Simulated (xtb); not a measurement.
**Energy and gradient calculation, with input and output: C₂H₇FGe₂**

- system: C₂H₇FGe₂, SMILES C=[CH][GeH2][GeH2][F]
- method: GFN1-xTB (xtb 6.7.1)

The geometry comes from this level: GFN2-xTB.

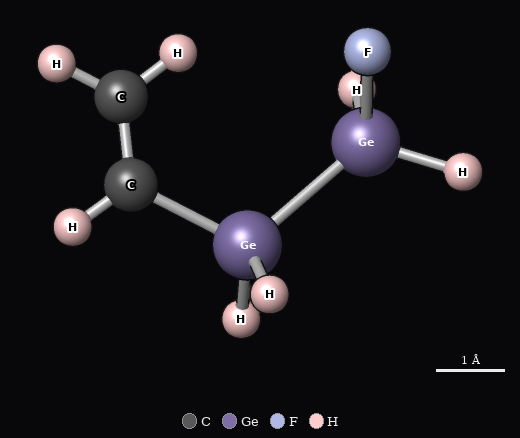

*The structure (ball-and-stick view, seen at a tilt). Sticks mark near contacts.*

Bond lengths as drawn: C–C 1.32 Å, C–Ge 1.95 Å, C–H 1.08 Å, F–Ge 1.77 Å, Ge–Ge 2.40 Å and Ge–H 1.51 to 1.52 Å.

The input (mol.xyz)
```
12

C     -1.203550     1.227750     1.042540
C     -0.117740     0.654040     1.535920
Ge     1.040180    -0.506950     0.473940
Ge     0.154390    -0.920710    -1.721500
F     -0.178330     0.629270    -2.513930
H     -1.498570     1.080610     0.013420
H     -1.839950     1.872840     1.630010
H      0.160270     0.823380     2.568530
H      1.232180    -1.822250     1.194180
H      2.435910     0.069560     0.404640
H     -1.220610    -1.557080    -1.845940
H      1.035830    -1.550460    -2.781830
```

File xcontrol
```
$chrg 0
$spin 0
$end
```

Run on 1 thread of Intel Xeon @ 2.90GHz (Ice Lake), 64 GiB of memory available, shared host.

Command:
```bash
xtb mol.xyz --grad --json -I xcontrol --gfn 1 -P 1 > mol.out
```

The program's output
```
* xtb version 6.7.1
   ID    Z sym.   atoms
    1    6 C      1, 2
    2   32 Ge     3, 4
    3    9 F      5
    4    1 H      6-12

           -------------------------------------------------
          |                Calculation Setup                |
           -------------------------------------------------

          program call               : xtb mol.xyz --grad --json -I xcontrol --gfn 1 -P 1
          coordinate file            : mol.xyz
          omp threads                :                     1

           -------------------------------------------------
          |                 G F N 1 - x T B                 |
           -------------------------------------------------

      * Hamiltonian:
        H0-scaling (s, p, d)           1.850000    2.250000    2.000000
        zeta-weighting                 0.000000
      * Dispersion:
        s8                             2.400000
        a1                             0.630000
        a2                             5.000000
        s9                             0.000000
      * Repulsion:
        kExp                           1.500000
        rExp                           1.000000
      * Coulomb:
        alpha                          2.000000
        third order                    atomic
        anisotropic                    false
      * Halogen bond correction:
        rad-scale                      1.300000
        damping                        0.440000

          ...................................................
          :                      SETUP                      :
          :.................................................:
          :  # basis functions                  46          :
          :  # atomic orbitals                  44          :
          :  # shells                           26          :
          :  # electrons                        30          :
          :  # halogen bonds                     0          :
          :  max. iterations                   250          :
          :  Hamiltonian                  GFN1-xTB          :
          :  restarted?                      false          :
          :  GBSA solvation                  false          :
          :  PC potential                    false          :
          :  electronic temp.          300.0000000     K    :
          :  accuracy                    1.0000000          :
          :  -> integral cutoff          0.2500000E+02      :
          :  -> integral neglect         0.1000000E-07      :
          :  -> SCF convergence          0.1000000E-05 Eh   :
          :  -> wf. convergence          0.2000000E-04 e    :
          :  Broyden damping             0.4000000          :
          :  net charge                          0          :
          :  unpaired electrons                  0          :
          ...................................................

 iter      E             dE          RMSdq      gap      omega  full diag
   1    -16.4655295 -0.164655E+02  0.651E+00    5.14       0.0  T
   2    -16.5450369 -0.795074E-01  0.376E+00    4.06       1.0  T
   3    -16.4890111  0.560258E-01  0.250E+00    3.37       1.0  T
   4    -16.5988761 -0.109865E+00  0.474E-01    4.08       1.0  T
   5    -16.5895482  0.932788E-02  0.522E-01    4.08       1.0  T
   6    -16.6036986 -0.141504E-01  0.615E-02    4.18       1.0  T
   7    -16.6037429 -0.442328E-04  0.345E-02    4.16       1.0  T
   8    -16.6037615 -0.186346E-04  0.600E-03    4.17       4.8  T
   9    -16.6037617 -0.207100E-06  0.199E-03    4.17      14.5  T
  10    -16.6037617  0.252277E-08  0.779E-04    4.17      37.1  T
  11    -16.6037617 -0.109626E-07  0.143E-04    4.17     202.5  T
  12    -16.6037617 -0.349413E-09  0.332E-05    4.17     870.8  T

   *** convergence criteria satisfied after 12 iterations ***

         #    Occupation            Energy/Eh            Energy/eV
      -------------------------------------------------------------
         1        2.0000           -0.7891342             -21.4734
       ...           ...                  ...                  ...
         9        2.0000           -0.5091339             -13.8542
        10        2.0000           -0.5014279             -13.6445
        11        2.0000           -0.4938184             -13.4375
        12        2.0000           -0.4732965             -12.8791
        13        2.0000           -0.4721321             -12.8474
        14        2.0000           -0.4642606             -12.6332
        15        2.0000           -0.4349870             -11.8366 (HOMO)
        16                         -0.2818645              -7.6699 (LUMO)
        17                         -0.2610660              -7.1040
        18                         -0.2541959              -6.9170
        19                         -0.2411912              -6.5631
        20                         -0.2243264              -6.1042
       ...                                ...                  ...
        44                          0.6643590              18.0781
      -------------------------------------------------------------
                  HL-Gap            0.1531225 Eh            4.1667 eV
             Fermi-level           -0.3584258 Eh           -9.7533 eV

 SCC (total)                   0 d,  0 h,  0 min,  0.012 sec
 SCC setup                      ...        0 min,  0.000 sec (  0.621%)
 Dispersion                     ...        0 min,  0.000 sec (  0.313%)
 classical contributions        ...        0 min,  0.000 sec (  0.127%)
 integral evaluation            ...        0 min,  0.003 sec ( 23.641%)
 iterations                     ...        0 min,  0.004 sec ( 29.899%)
 molecular gradient             ...        0 min,  0.005 sec ( 44.315%)
 printout                       ...        0 min,  0.000 sec (  1.003%)

         :::::::::::::::::::::::::::::::::::::::::::::::::::::
         ::                     SUMMARY                     ::
         :::::::::::::::::::::::::::::::::::::::::::::::::::::
         :: total energy             -16.463449211121 Eh    ::
         :: gradient norm              0.022248965378 Eh/a0 ::
         :: HOMO-LUMO gap              4.166674657736 eV    ::
         ::.................................................::
         :: SCC energy               -16.603761705723 Eh    ::
         :: -> electrostatic           0.053710571024 Eh    ::
         :: repulsion energy           0.144604863281 Eh    ::
         :: dispersion energy         -0.004292368679 Eh    ::
         :: halogen bond corr.         0.000000000000 Eh    ::
         :: add. restraining           0.000000000000 Eh    ::
         :: total charge               0.000000000000 e     ::
         :::::::::::::::::::::::::::::::::::::::::::::::::::::

           -------------------------------------------------
          |                Property Printout                |
           -------------------------------------------------

    * Orbital Energies and Occupations

         #    Occupation            Energy/Eh            Energy/eV
      -------------------------------------------------------------
         1        2.0000           -0.7891342             -21.4734
       ...           ...                  ...                  ...
         3        2.0000           -0.6543402             -17.8055
         4        2.0000           -0.6234697             -16.9655
         5        2.0000           -0.6031064             -16.4114
         6        2.0000           -0.5654693             -15.3872
         7        2.0000           -0.5263385             -14.3224
         8        2.0000           -0.5117325             -13.9249
         9        2.0000           -0.5091339             -13.8542
        10        2.0000           -0.5014279             -13.6445
        11        2.0000           -0.4938184             -13.4375
        12        2.0000           -0.4732965             -12.8791
        13        2.0000           -0.4721321             -12.8474
        14        2.0000           -0.4642606             -12.6332
        15        2.0000           -0.4349870             -11.8366 (HOMO)
        16                         -0.2818645              -7.6699 (LUMO)
        17                         -0.2610660              -7.1040
        18                         -0.2541959              -6.9170
        19                         -0.2411912              -6.5631
        20                         -0.2243264              -6.1042
        21                         -0.1809952              -4.9251
        22                         -0.1719642              -4.6794
        23                         -0.1343541              -3.6560
        24                         -0.1269270              -3.4539
        25                         -0.1058779              -2.8811
        26                         -0.0956824              -2.6036
       ...                                ...                  ...
        44                          0.6643590              18.0781
      -------------------------------------------------------------
                  HL-Gap            0.1531225 Eh            4.1667 eV
             Fermi-level           -0.3584258 Eh           -9.7533 eV

  Mulliken/CM5 charges         n(s)   n(p)   n(d)
     1C    -0.01353 -0.11435   1.063  2.950  0.000
     2C    -0.07762 -0.12407   1.116  2.962  0.000
     3Ge    0.08787 -0.05588   1.455  2.128  0.330
     4Ge    0.32148  0.20280   1.429  1.855  0.395
     5F    -0.33940 -0.35057   1.830  5.509  0.000
     6H     0.05368  0.10967   0.946  0.000  0.000
     7H     0.04288  0.09586   0.957  0.000  0.000
     8H     0.04965  0.10630   0.950  0.000  0.000
     9H    -0.04407  0.02004   1.044  0.000  0.000
    10H    -0.02633  0.03774   1.026  0.000  0.000
    11H    -0.02787  0.03537   1.028  0.000  0.000
    12H    -0.02674  0.03710   1.027  0.000  0.000

Wiberg/Mayer (AO) data.
largest (>0.10) Wiberg bond orders for each atom

 ---------------------------------------------------------------------------
     #   Z sym  total        # sym  WBO       # sym  WBO       # sym  WBO
 ---------------------------------------------------------------------------
     1   6 C    3.991 --     2 C    1.900     7 H    0.972     6 H    0.954
                             3 Ge   0.128
     2   6 C    3.974 --     1 C    1.900     3 Ge   0.996     8 H    0.952
     3  32 Ge   4.064 --     2 C    0.996     4 Ge   0.915     9 H    0.877
                            10 H    0.863     1 C    0.128
     4  32 Ge   3.894 --     5 F    1.021     3 Ge   0.915    12 H    0.862
                            11 H    0.852
     5   9 F    1.142 --     4 Ge   1.021
     6   1 H    1.004 --     1 C    0.954
     7   1 H    1.005 --     1 C    0.972
     8   1 H    1.001 --     2 C    0.952
     9   1 H    0.996 --     3 Ge   0.877
    10   1 H    0.998 --     3 Ge   0.863
    11   1 H    1.001 --     4 Ge   0.852
    12   1 H    0.999 --     4 Ge   0.862
 ---------------------------------------------------------------------------

Topologies differ in total number of bonds
Writing topology from bond orders to xtbtopo.mol

 dipole moment from electron density (au)
     X       Y       Z
  -0.0460  -0.5154   1.0684  total (Debye):    3.017

           -------------------------------------------------
          | TOTAL ENERGY              -16.463449211121 Eh   |
          | GRADIENT NORM               0.022248965378 Eh/α |
          | HOMO-LUMO GAP               4.166674657736 eV   |
           -------------------------------------------------

------------------------------------------------------------------------
------------------------------------------------------------------------
 total:
 *  cpu-time:     0 d,  0 h,  0 min,  0.019 sec
 * ratio c/w:     1.000 speedup
 SCF:
 *  cpu-time:     0 d,  0 h,  0 min,  0.012 sec
 * ratio c/w:     1.000 speedup
```

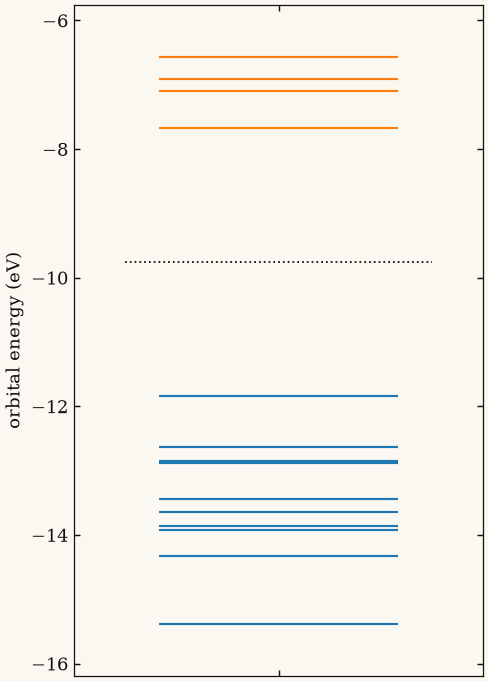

*Orbital energies near the frontier; the dotted line parts filled from empty levels, and levels within 0.02 eV of each other stand side by side.*

Highest filled −11.84 eV, lowest empty −7.67 eV, 4.17 eV apart.

Results in brief

| quantity | value |
| --- | --- |
| outcome | converged |
| electrons treated | 30 |
| total energy | −16.463449 hartree |
| dispersion energy | −0.004292 hartree |
| basis functions | 46 |
| largest force | 0.691 eV/Å |
| HOMO | −11.84 eV |
| LUMO | −7.67 eV |
| dipole moment | 3.02 D |
| peak memory | 0.069 GiB |
